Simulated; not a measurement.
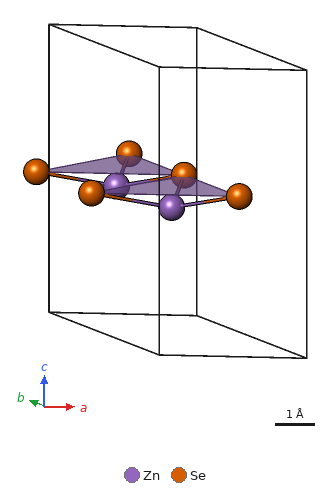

The structure as given in the input (polyhedral view of the 1 × 2 repeat of the cell, with the vacuum cut short, seen slightly off an axis; polyhedra are completed across the faces of the cell). An atom can appear more than once, as a periodic image.

## Geometry relaxation of ZnSe (part 1 of 2)

System: ZnSe (slab, 2 atoms in the cell).
Method: DFT PBE, scalar-relativistic, plane waves, PAW, no spin polarisation.

What the program printed
```
Warning: crystal.periodic: the lattice vector that does not repeat stood 0.000° off the slab's normal, 18.000 Å along it as the deck builds it. The run solves the slab on a vector along the normal, 24.801 Å long, with every atom where it was (on the deck's vector they left 17.50 Å outside them, and the widest stretch free of ions among them is 0.50 Å). A fractional position that the run reports is one of the run's cell, which starts as this one, and not of the deck's: it goes into a deck with that cell's vectors. The slab on that cell runs as it stands in a deck that lists each atom with its symbol and moment, types crystal.periodic and leaves out crystal.checkpoint, crystal.saddle_side, crystal.structure_sha256, crystal.space_group, crystal.setting, crystal.reduce_to_primitive, crystal.supercell, crystal.defects and each atom's wyckoff. Where those keys changed the vectors of the plane, lay the indices of each lattice_plane and lattice_line anew on these rows. Along the normal they count this vector already. An outside_sphere can name other atoms there (type this run's as sites). In the order of the run's atom list the slab is: crystal.lattice: [[3.843537, 0.0, 0.0], [-1.921768, 3.328601, 0.0], [0.0, -0.0, 24.80091196]]; position: [0.33333333, 0.6666666699999999, 0.3628898814090222]; position: [0.6666666699999999, 0.3333333299999999, 0.38306881599042614];
crystal.periodic: the lattice vector that does not repeat stood 0.000° off the slab's normal, 18.000 Å along it as the deck builds it. The run solves the slab on a vector along the normal, 24.801 Å long, with every atom where it was (on the deck's vector they left 17.50 Å outside them, and the widest stretch free of ions among them is 0.50 Å). A fractional position that the run reports is one of the run's cell, which starts as this one, and not of the deck's: it goes into a deck with that cell's vectors. The slab on that cell runs as it stands in a deck that lists each atom with its symbol and moment, types crystal.periodic and leaves out crystal.checkpoint, crystal.saddle_side, crystal.structure_sha256, crystal.space_group, crystal.setting, crystal.reduce_to_primitive, crystal.supercell, crystal.defects and each atom's wyckoff. Where those keys changed the vectors of the plane, lay the indices of each lattice_plane and lattice_line anew on these rows. Along the normal they count this vector already. An outside_sphere can name other atoms there (type this run's as sites). In the order of the run's atom list the slab is: crystal.lattice: [[3.843537, 0.0, 0.0], [-1.921768, 3.328601, 0.0], [0.0, -0.0, 24.80091196]]; position: [0.33333333, 0.6666666699999999, 0.3628898814090222]; position: [0.6666666699999999, 0.3333333299999999, 0.38306881599042614];
Engine: dft, x86_64-unknown-linux-gnu
Pseudopotentials: kind: paw
Pseudopotential: Zn, paw, valence charge 12, recommended cutoff 420 eV (normal), Zn.paw
Pseudopotential: Se, paw, valence charge 16, recommended cutoff 420 eV (normal), Se.paw
Functional definition: PBE
  parameter kappa = 0.804
  parameter beta = 0.06672455060314922
  exchange = pbe_x(kappa = kappa, mu = beta*pi^2/3)
  correlation = pbe_c(beta = beta)
Crystal: 2 atoms, lattice volume = 317.293 Å³
Basis set: ecut = 420 eV, 6155 PW (Γ), exchange–correlation on 54×54×360 points (8 copies of the dense FFT grid, shifted against one another)
Bands: 18, of which v1, the nominal top of the filled ones, is band 14 counted from 1 (13 counted from 0)
Symmetry: 6 space group operations
Space group: P3m1 (ITA 156), of the structure as read, at distance tolerance 6.8e-5 Å
k-points: 19 of 144 (time reversal used)
Non-local potential: Zn, projectors of the file, l = 0: 2, l = 1: 2, l = 2: 3, l = 3: 1
Non-local potential: Se, projectors of the file, l = 0: 2, l = 1: 2, l = 2: 3, l = 3: 1
PAW form: soft (Blöchl's): semilocal exchange-correlation on the pseudo side does not see the compensation charge
PAW one-centre angular grid: Zn, 590 points (default); XC on 64 Gauss nodes
PAW one-centre angular grid: Se, 590 points (default); XC on 64 Gauss nodes
Initial density: superposition of atomic densities (neutral atoms: chi_scale 0, normalization atom), corrected by the library's trained network
Initial wavefunctions: pseudopotential atomic-orbital guess
Functional: x = pbe(κ = 0.804, μ = 0.2195149727645171), c = pbe(β = 0.06672455060314922)
SCF iter   1: F=—  HF=-8788.836230 eV  |F-HF|=—  |Δ(HF+E_count)|=         —  Δρ=8.06e-4  dr2=6.78e-3  ethr=1.77e-3  ⟨swp⟩=10.6  Hψ=2541  notcnv=0
preconditioner: auto → none  [insulator: Δε(μ)=2.315 eV  Ē_g=11.056 eV  σ=0.020 eV  W_gap=1.00  n_scr=14 (ndim 8)  ℏωp=8.8 eV  f_vac=0.818  D(μ)=0.00/eV (n_scr^D=0)  ε∞_Penn≈1.6]
SCF iter   2: F=—  HF=-8788.837397 eV  |F-HF|=—  |Δ(HF+E_count)|=   1.17e-3  Δρ=6.07e-4  dr2=5.61e-3  ethr=2.42e-5  ⟨swp⟩=4.5  Hψ=1012  notcnv=0
SCF iter   3: F=—  HF=-8788.836454 eV  |F-HF|=—  |Δ(HF+E_count)|=   9.43e-4  Δρ=2.62e-4  dr2=4.77e-4  ethr=2.00e-5  ⟨swp⟩=3.5  Hψ=593  notcnv=0
SCF iter   4: F=—  HF=-8788.836886 eV  |F-HF|=—  |Δ(HF+E_count)|=   4.32e-4  Δρ=1.53e-4  dr2=5.20e-5  ethr=1.70e-6  ⟨swp⟩=3.6  Hψ=701  notcnv=0
SCF iter   5: F=—  HF=-8788.836884 eV  |F-HF|=—  |Δ(HF+E_count)|=   2.51e-6  Δρ=5.85e-5  dr2=1.17e-5  ethr=1.86e-7  ⟨swp⟩=2.8  Hψ=681  notcnv=0
SCF iter   6: F=—  HF=-8788.836891 eV  |F-HF|=—  |Δ(HF+E_count)|=   7.54e-6  Δρ=3.32e-5  dr2=2.17e-6  ethr=4.16e-8  ⟨swp⟩=2.9  Hψ=751  notcnv=0
iter 7 did not close the SCF: its close was put off until two iterations running show no level that it waits for move by more than its bar (scf_convergence_deferred on its scf_iter line)
SCF iter   7: F=-8788.836893 eV  HF=-8788.836893 eV  |F-HF|=1.12e-7  |Δ(HF+E_count)|=   2.03e-6  Δρ=5.19e-6  dr2=4.95e-8  ethr=3.57e-10  ⟨swp⟩=16.1  Hψ=3652  notcnv=0
iter 8 did not close the SCF: its close was put off until two iterations running show no level that it waits for move by more than its bar (scf_convergence_deferred on its scf_iter line)
SCF iter   8: F=-8788.836893 eV  HF=-8788.836893 eV  |F-HF|=1.28e-8  |Δ(HF+E_count)|=   1.27e-7  Δρ=2.06e-6  dr2=1.66e-8  ethr=1.77e-10  ⟨swp⟩=11.2  Hψ=2695  notcnv=0
SCF iter   9: F=-8788.836893 eV  HF=-8788.836893 eV  |F-HF|=6.48e-10  |Δ(HF+E_count)|=   4.43e-9  Δρ=5.29e-7  dr2=9.89e-10  ethr=5.92e-11  ⟨swp⟩=7.4  Hψ=2301  notcnv=0
SCF 1 converged in 9 iterations: F = -8788.836893 eV  dr2 = 9.89e-10
  greatest PAW one-centre occupation: 1.000 electrons in one spin orbital (limit 2), on the Se atom at site 1 (counted from 0), in its partial waves of l = 2
relax step   1: F+E_penalty+E_count = -8788.83689320 eV  Δ(F+E_penalty+E_count) = +0.000e0 eV  max|allowed force component| = 2.213e-1 eV/Å  Δτ_max = 0.0000 Å  P = +4.878 N/m  Ω = 317.293 Å³  fix = [c, alpha, beta]  reactions: c +0.000 N/m  (9 SCF iters, dr2 threshold 1.00e-7 eV, accepted)
Crystal: 2 atoms, lattice volume = 336.733 Å³
Basis set: ecut = 420 eV, 6623 PW (Γ), exchange–correlation on 54×54×360 points (8 copies of the dense FFT grid, shifted against one another)
Initial density: handed on by an earlier stage of this run
Initial wavefunctions: those handed on with the density
iter 1 solved again at ethr=5.20e-5 eV; its pass at ethr=3.10e-3 eV (dr2=1.46e-2 eV) is discarded
SCF iter   1: F=—  HF=-8789.000375 eV  |F-HF|=—  |Δ(HF+E_count)|=         —  Δρ=1.67e-3  dr2=1.55e-2  ethr=5.20e-5  ⟨swp⟩=2.6  Hψ=2706  notcnv=0
preconditioner: auto → none  [insulator: Δε(μ)=2.099 eV  Ē_g=10.905 eV  σ=0.020 eV  W_gap=1.00  n_scr=14 (ndim 8)  ℏωp=8.6 eV  f_vac=0.821  D(μ)=0.00/eV (n_scr^D=0)  ε∞_Penn≈1.6]
SCF iter   2: F=—  HF=-8788.997562 eV  |F-HF|=—  |Δ(HF+E_count)|=   2.81e-3  Δρ=7.38e-4  dr2=7.96e-3  ethr=5.20e-5  ⟨swp⟩=3.7  Hψ=699  notcnv=0
SCF iter   3: F=—  HF=-8788.995776 eV  |F-HF|=—  |Δ(HF+E_count)|=   1.79e-3  Δρ=4.36e-4  dr2=1.23e-3  ethr=2.84e-5  ⟨swp⟩=3.7  Hψ=697  notcnv=0
SCF iter   4: F=—  HF=-8788.995497 eV  |F-HF|=—  |Δ(HF+E_count)|=   2.79e-4  Δρ=1.93e-4  dr2=1.09e-4  ethr=4.38e-6  ⟨swp⟩=2.5  Hψ=662  notcnv=0
SCF iter   5: F=—  HF=-8788.995491 eV  |F-HF|=—  |Δ(HF+E_count)|=   5.94e-6  Δρ=3.52e-5  dr2=3.47e-6  ethr=3.88e-7  ⟨swp⟩=2.7  Hψ=652  notcnv=0
SCF iter   6: F=—  HF=-8788.995491 eV  |F-HF|=—  |Δ(HF+E_count)|=   1.38e-7  Δρ=1.88e-5  dr2=8.26e-7  ethr=1.24e-8  ⟨swp⟩=2.5  Hψ=611  notcnv=0
SCF iter   7: F=-8788.995492 eV  HF=-8788.995492 eV  |F-HF|=5.82e-8  |Δ(HF+E_count)|=   2.16e-7  Δρ=4.49e-6  dr2=7.95e-8  ethr=7.14e-10  ⟨swp⟩=15.8  Hψ=3411  notcnv=0
SCF 2 converged in 7 iterations: F = -8788.995492 eV  dr2 = 7.95e-8
  Residual-converged pass: ⟨swp⟩=1.0  Hψ=418  notcnv=0  max |occ|·‖R‖ = 7.0e-9 eV (tolerance 1.0e-8 eV)  dr2=7.95e-8  dr2_onsite=1.26e-8  max |Δocc| = 0.0e0
relax step   2: F+E_penalty+E_count = -8788.99549160 eV  Δ(F+E_penalty+E_count) = -1.586e-1 eV  max|allowed force component| = 8.013e-3 eV/Å  Δτ_max = 0.0302 Å  P = +2.041 N/m  Ω = 336.733 Å³  energy of the carried Pulay correction = -1.002e-3 eV  fix = [c, alpha, beta]  reactions: c +0.000 N/m  (7 SCF iters, dr2 threshold 2.00e-7 eV, accepted)
Crystal: 2 atoms, lattice volume = 357.532 Å³
Basis set: ecut = 420 eV, 6947 PW (Γ), exchange–correlation on 54×54×360 points (8 copies of the dense FFT grid, shifted against one another)
iter 1 solved again at ethr=1.22e-4 eV; its pass at ethr=3.10e-3 eV (dr2=3.43e-2 eV) is discarded
SCF iter   1: F=—  HF=-8789.058897 eV  |F-HF|=—  |Δ(HF+E_count)|=         —  Δρ=1.95e-3  dr2=3.45e-2  ethr=1.22e-4  ⟨swp⟩=1.9  Hψ=2839  notcnv=0
preconditioner: auto → Resta (q_TF=auto, 1.785 Å⁻¹)  ε∞=1.6  [insulator: Δε(μ)=1.804 eV  Ē_g=10.797 eV  σ=0.020 eV  W_gap=1.00  n_scr=20 (ndim 8)  ℏωp=8.3 eV  f_vac=0.822  D(μ)=0.00/eV (n_scr^D=0)  ε∞_Penn≈1.6  vacuum switching on, ρ_ref=8.5e-3 e/Å³]
SCF iter   2: F=—  HF=-8789.050684 eV  |F-HF|=—  |Δ(HF+E_count)|=   8.21e-3  Δρ=9.01e-4  dr2=4.80e-3  ethr=1.22e-4  ⟨swp⟩=4.1  Hψ=719  notcnv=0
SCF iter   3: F=—  HF=-8789.049430 eV  |F-HF|=—  |Δ(HF+E_count)|=   1.25e-3  Δρ=4.74e-4  dr2=9.04e-4  ethr=1.71e-5  ⟨swp⟩=3.3  Hψ=680  notcnv=0
SCF iter   4: F=—  HF=-8789.049299 eV  |F-HF|=—  |Δ(HF+E_count)|=   1.31e-4  Δρ=1.03e-4  dr2=4.23e-5  ethr=3.23e-6  ⟨swp⟩=2.4  Hψ=597  notcnv=0
SCF iter   5: F=—  HF=-8789.049333 eV  |F-HF|=—  |Δ(HF+E_count)|=   3.41e-5  Δρ=6.84e-5  dr2=1.12e-5  ethr=1.51e-7  ⟨swp⟩=3.1  Hψ=678  notcnv=0
SCF iter   6: F=—  HF=-8789.049333 eV  |F-HF|=—  |Δ(HF+E_count)|=   4.95e-7  Δρ=1.27e-5  dr2=6.76e-7  ethr=4.02e-8  ⟨swp⟩=2.1  Hψ=518  notcnv=0
iter 7 did not close the SCF: its close was put off until two iterations running show no level that it waits for move by more than its bar (scf_convergence_deferred on its scf_iter line)
SCF iter   7: F=-8789.049334 eV  HF=-8789.049334 eV  |F-HF|=8.72e-8  |Δ(HF+E_count)|=   6.71e-7  Δρ=2.91e-6  dr2=3.54e-8  ethr=7.14e-10  ⟨swp⟩=17.1  Hψ=3385  notcnv=0
iter 8 did not close the SCF: its close was put off until two iterations running show no level that it waits for move by more than its bar (scf_convergence_deferred on its scf_iter line)
SCF iter   8: F=-8789.049334 eV  HF=-8789.049334 eV  |F-HF|=9.43e-9  |Δ(HF+E_count)|=   8.57e-8  Δρ=8.83e-7  dr2=2.49e-9  ethr=1.26e-10  ⟨swp⟩=9.1  Hψ=2663  notcnv=0
SCF iter   9: F=-8789.049334 eV  HF=-8789.049334 eV  |F-HF|=1.58e-10  |Δ(HF+E_count)|=   1.01e-8  Δρ=2.42e-7  dr2=3.28e-10  ethr=8.88e-12  ⟨swp⟩=7.6  Hψ=2424  notcnv=0
SCF 3 converged in 9 iterations: F = -8789.049334 eV  dr2 = 3.28e-10
relax step   3: F+E_penalty+E_count = -8789.04933412 eV  Δ(F+E_penalty+E_count) = -5.384e-2 eV  max|allowed force component| = 1.222e-2 eV/Å  Δτ_max = 0.0892 Å  P = +0.080 N/m  Ω = 357.532 Å³  energy of the carried Pulay correction = -2.010e-3 eV  fix = [c, alpha, beta]  reactions: c +0.000 N/m  (9 SCF iters, dr2 threshold 2.00e-7 eV, accepted)
Crystal: 2 atoms, lattice volume = 359.017 Å³
Basis set: ecut = 420 eV, 7007 PW (Γ), exchange–correlation on 54×54×360 points (8 copies of the dense FFT grid, shifted against one another)
iter 1 solved again at ethr=2.85e-6 eV; its pass at ethr=3.10e-3 eV (dr2=7.98e-4 eV) is discarded
SCF iter   1: F=—  HF=-8789.049800 eV  |F-HF|=—  |Δ(HF+E_count)|=         —  Δρ=2.64e-4  dr2=7.47e-4  ethr=2.85e-6  ⟨swp⟩=3.0  Hψ=2308  notcnv=0
preconditioner: auto → Resta (q_TF=auto, 1.783 Å⁻¹)  ε∞=1.6  [insulator: Δε(μ)=1.814 eV  Ē_g=10.888 eV  σ=0.020 eV  W_gap=1.00  n_scr=20 (ndim 8)  ℏωp=8.3 eV  f_vac=0.820  D(μ)=0.00/eV (n_scr^D=0)  ε∞_Penn≈1.6  vacuum switching on, ρ_ref=8.6e-3 e/Å³]
SCF iter   2: F=—  HF=-8789.049645 eV  |F-HF|=—  |Δ(HF+E_count)|=   1.55e-4  Δρ=1.47e-4  dr2=9.60e-5  ethr=2.67e-6  ⟨swp⟩=2.9  Hψ=565  notcnv=0
SCF iter   3: F=—  HF=-8789.049656 eV  |F-HF|=—  |Δ(HF+E_count)|=   1.16e-5  Δρ=7.07e-5  dr2=1.79e-5  ethr=3.43e-7  ⟨swp⟩=2.8  Hψ=553  notcnv=0
SCF iter   4: F=—  HF=-8789.049657 eV  |F-HF|=—  |Δ(HF+E_count)|=   6.85e-7  Δρ=3.02e-5  dr2=3.71e-6  ethr=6.39e-8  ⟨swp⟩=2.4  Hψ=508  notcnv=0
SCF iter   5: F=—  HF=-8789.049664 eV  |F-HF|=—  |Δ(HF+E_count)|=   7.18e-6  Δρ=6.57e-6  dr2=1.87e-7  ethr=1.32e-8  ⟨swp⟩=2.4  Hψ=556  notcnv=0
iter 6 did not close the SCF: its close was put off until two iterations running show no level that it waits for move by more than its bar (scf_convergence_deferred on its scf_iter line)
SCF iter   6: F=-8789.049664 eV  HF=-8789.049664 eV  |F-HF|=4.43e-9  |Δ(HF+E_count)|=   6.02e-8  Δρ=9.46e-7  dr2=4.08e-9  ethr=5.18e-11  ⟨swp⟩=13.1  Hψ=3317  notcnv=0
iter 7 did not close the SCF: its close was put off until two iterations running show no level that it waits for move by more than its bar (scf_convergence_deferred on its scf_iter line)
SCF iter   7: F=-8789.049664 eV  HF=-8789.049664 eV  |F-HF|=5.82e-11  |Δ(HF+E_count)|=   5.37e-9  Δρ=2.91e-7  dr2=2.17e-10  ethr=1.46e-11  ⟨swp⟩=7.2  Hψ=2380  notcnv=0
SCF iter   8: F=-8789.049664 eV  HF=-8789.049664 eV  |F-HF|=3.82e-11  |Δ(HF+E_count)|=  2.24e-10  Δρ=2.10e-7  dr2=9.48e-11  ethr=1.00e-12  ⟨swp⟩=6.2  Hψ=2187  notcnv=0
SCF 4 converged in 8 iterations: F = -8789.049664 eV  dr2 = 9.48e-11
relax step   4: F+E_penalty+E_count = -8789.04966416 eV  Δ(F+E_penalty+E_count) = -3.300e-4 eV  max|allowed force component| = 4.611e-3 eV/Å  Δτ_max = 0.0166 Å  P = -0.012 N/m  Ω = 359.017 Å³  energy of the carried Pulay correction = -2.080e-3 eV  fix = [c, alpha, beta]  reactions: c -0.000 N/m  (8 SCF iters, dr2 threshold 1.45e-8 eV, accepted)
Crystal: 2 atoms, lattice volume = 359.145 Å³
iter 1 solved again at ethr=2.60e-7 eV; its pass at ethr=3.10e-3 eV (dr2=7.28e-5 eV) is discarded
SCF iter   1: F=—  HF=-8789.049665 eV  |F-HF|=—  |Δ(HF+E_count)|=         —  Δρ=7.87e-5  dr2=6.60e-5  ethr=2.60e-7  ⟨swp⟩=3.2  Hψ=2218  notcnv=0
preconditioner: auto → Resta (q_TF=auto, 1.783 Å⁻¹)  ε∞=1.6  [insulator: Δε(μ)=1.813 eV  Ē_g=10.902 eV  σ=0.020 eV  W_gap=1.00  n_scr=20 (ndim 8)  ℏωp=8.3 eV  f_vac=0.820  D(μ)=0.00/eV (n_scr^D=0)  ε∞_Penn≈1.6  vacuum switching on, ρ_ref=8.6e-3 e/Å³]
SCF iter   2: F=—  HF=-8789.049681 eV  |F-HF|=—  |Δ(HF+E_count)|=   1.56e-5  Δρ=4.32e-5  dr2=7.64e-6  ethr=2.36e-7  ⟨swp⟩=2.8  Hψ=488  notcnv=0
SCF iter   3: F=—  HF=-8789.049678 eV  |F-HF|=—  |Δ(HF+E_count)|=   2.79e-6  Δρ=2.13e-5  dr2=1.44e-6  ethr=2.73e-8  ⟨swp⟩=2.7  Hψ=565  notcnv=0
SCF iter   4: F=—  HF=-8789.049686 eV  |F-HF|=—  |Δ(HF+E_count)|=   8.10e-6  Δρ=8.17e-6  dr2=2.38e-7  ethr=5.14e-9  ⟨swp⟩=2.6  Hψ=574  notcnv=0
SCF iter   5: F=—  HF=-8789.049686 eV  |F-HF|=—  |Δ(HF+E_count)|=   3.28e-8  Δρ=1.73e-6  dr2=1.16e-8  ethr=8.49e-10  ⟨swp⟩=2.5  Hψ=595  notcnv=0
SCF iter   6: F=—  HF=-8789.049686 eV  |F-HF|=—  |Δ(HF+E_count)|=   1.06e-8  Δρ=8.05e-7  dr2=1.61e-9  ethr=4.15e-11  ⟨swp⟩=3.3  Hψ=728  notcnv=0
SCF iter   7: F=—  HF=-8789.049686 eV  |F-HF|=—  |Δ(HF+E_count)|=  6.66e-10  Δρ=1.52e-7  dr2=8.80e-11  ethr=5.75e-12  ⟨swp⟩=2.5  Hψ=571  notcnv=0
SCF iter   8: F=—  HF=-8789.049686 eV  |F-HF|=—  |Δ(HF+E_count)|=  1.31e-10  Δρ=5.06e-8  dr2=6.66e-12  ethr=1.00e-12  ⟨swp⟩=2.7  Hψ=596  notcnv=0
SCF iter   9: F=-8789.049686 eV  HF=-8789.049686 eV  |F-HF|=2.00e-11  |Δ(HF+E_count)|=  2.36e-11  Δρ=9.74e-9  dr2=2.41e-13  ethr=1.00e-12  ⟨swp⟩=8.9  Hψ=2031  notcnv=0
SCF 5 converged in 9 iterations: F = -8789.049686 eV  dr2 = 2.41e-13
```

Time and hardware: a run of the PBE cell relaxation behind this (2 atoms in its input) took 19 s of wall time on 4 threads of AMD EPYC 7R43 (Zen 3), with a peak memory of 0.68 GiB. Command: `dft run input.yaml --threads 4 --pin off --max-ram 11264MiB --backend cpu --events-out ev --progress --plain --runs-dir out`. The host was shared, and the program was a development build.
